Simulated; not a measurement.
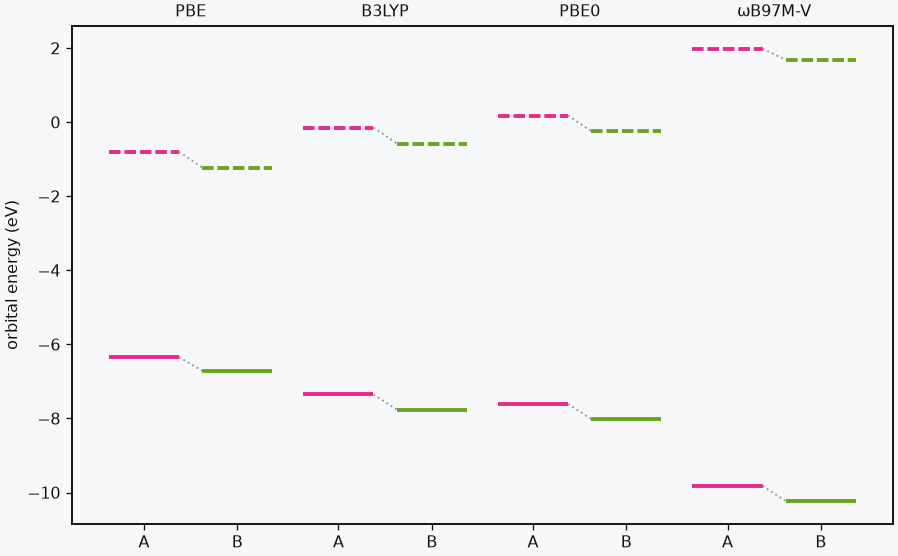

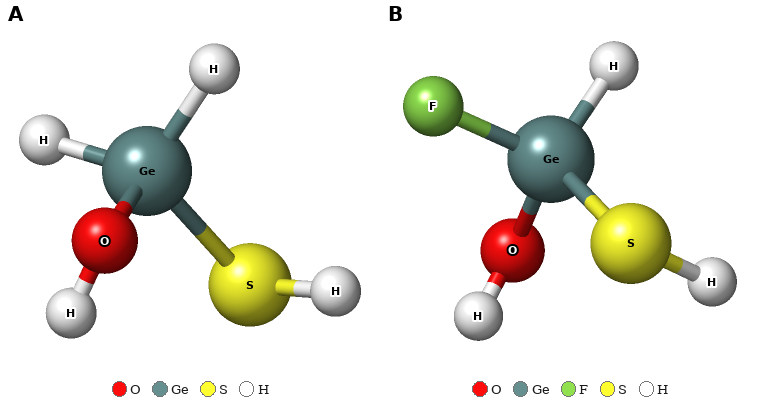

One change: A, GeH₄SO (SMILES [OH][GeH2][SH]), becomes B, GeH₃SOF (SMILES [OH][Ge@@H]([F])[SH]). H on Ge is replaced by F. HOMO (solid) and LUMO (dashed) computed in def2-TZVPP at PBE0-D4/def2-TZVP geometries, both minima by their frequencies, gas phase. Empty levels above zero depend strongly on the basis.

### What does the change do to HOMO and LUMO?

PBE: the HOMO falls by 0.37 eV, the LUMO falls by 0.43 eV, and the separation goes from 5.54 to 5.49 eV. B3LYP: the HOMO falls by 0.41 eV, the LUMO falls by 0.43 eV, and the separation goes from 7.21 to 7.18 eV. PBE0: the HOMO falls by 0.41 eV, the LUMO falls by 0.42 eV, and the separation goes from 7.79 to 7.77 eV. ωB97M-V: the HOMO falls by 0.42 eV, the LUMO falls by 0.29 eV, and the separation goes from 11.80 to 11.92 eV.

### Do the functionals agree on the effect?

They agree on the direction for both levels; the HOMO shift lies between −0.42 and −0.37 eV and the LUMO shift between −0.43 and −0.29 eV, while the separations themselves differ by up to 6.4 eV between functionals.
